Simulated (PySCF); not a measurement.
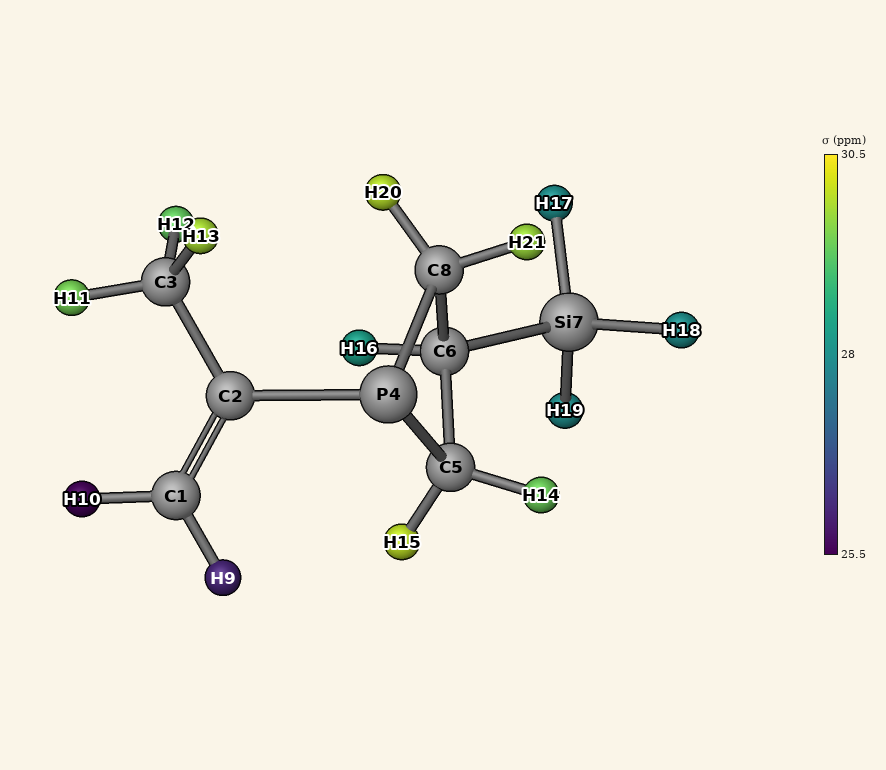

Atoms are coloured by their isotropic NMR shieldings (H only, the others grey). Computed geometry: GFN2-xTB optimisation. No frequency run is at hand to confirm it as a minimum. Method: GIAO PBE0/pcSseg-1 NMR shielding, non-relativistic, gas phase (PySCF 2.14.0).

Give the isotropic NMR shieldings of the H atoms atom by atom.

```json
{"atom": "H9", "σ (ppm)": "26.04"}
{"atom": "H10", "σ (ppm)": "25.57"}
{"atom": "H11", "σ (ppm)": "29.46"}
{"atom": "H12", "σ (ppm)": "29.30"}
{"atom": "H13", "σ (ppm)": "29.84"}
{"atom": "H14", "σ (ppm)": "29.37"}
{"atom": "H15", "σ (ppm)": "30.01"}
{"atom": "H16", "σ (ppm)": "28.32"}
{"atom": "H17", "σ (ppm)": "27.99"}
{"atom": "H18", "σ (ppm)": "27.99"}
{"atom": "H19", "σ (ppm)": "27.97"}
{"atom": "H20", "σ (ppm)": "29.94"}
{"atom": "H21", "σ (ppm)": "29.75"}
```

The geometry is semi-empirical. Around P, Si such bond lengths and angles can be off by a tenth of an ångström or more and by several degrees, and values that hang on the shape move with them.

Timing: the PBE0/pcSseg-1 NMR shielding run behind this (21 atoms in its input) took 55 s on one thread of Arm Neoverse V1, with a peak memory of 0.93 GiB. The host was shared, so the time is rough.
